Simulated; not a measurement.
# Band structure of BN

A single layer of BN with a hexagonal cell, flat, a = 2.512 Å in the plane. These bands were calculated with the PBE functional (a plane-wave cutoff of 420 eV and 9 × 9 × 1 k-points). Dots are the computed points. Zero is the top of the valence band.

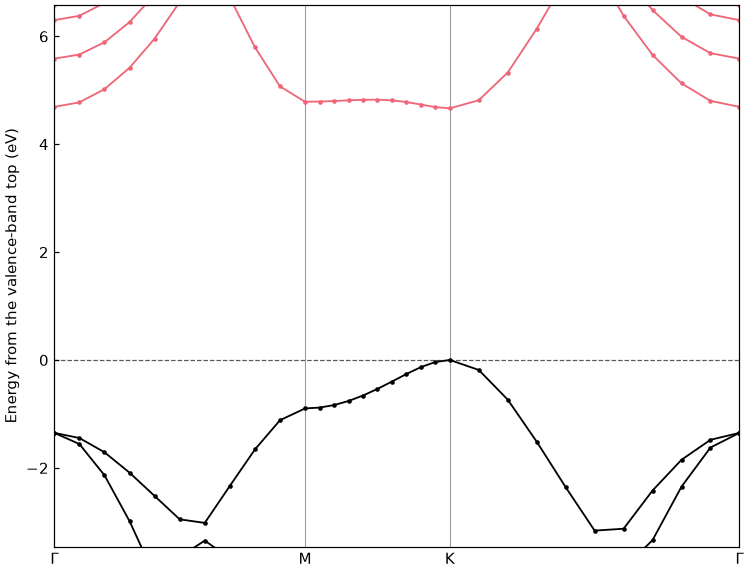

Both band edges lie at K on this path. The gap is 4.67 eV and direct on this path, to within 0.01 eV. Gaps from PBE tend to fall short of measured ones, often by a third or more.

```
point  highest filled (eV)  lowest empty (eV)  difference (eV)
    Γ                −1.35               4.69             6.04
    M                −0.90               4.79             5.69
    K                 0.00               4.67             4.67
```

Cost of the run (SCF and bands, PBE, BN, 2 atoms, k-mesh 9×9×1, cutoff 420 eV): 13 s of wall time on 1 × NVIDIA H100 80GB HBM3 (shared by up to 6 runs) with 3 threads of AMD EPYC 7R13 (Zen 3), shared host.
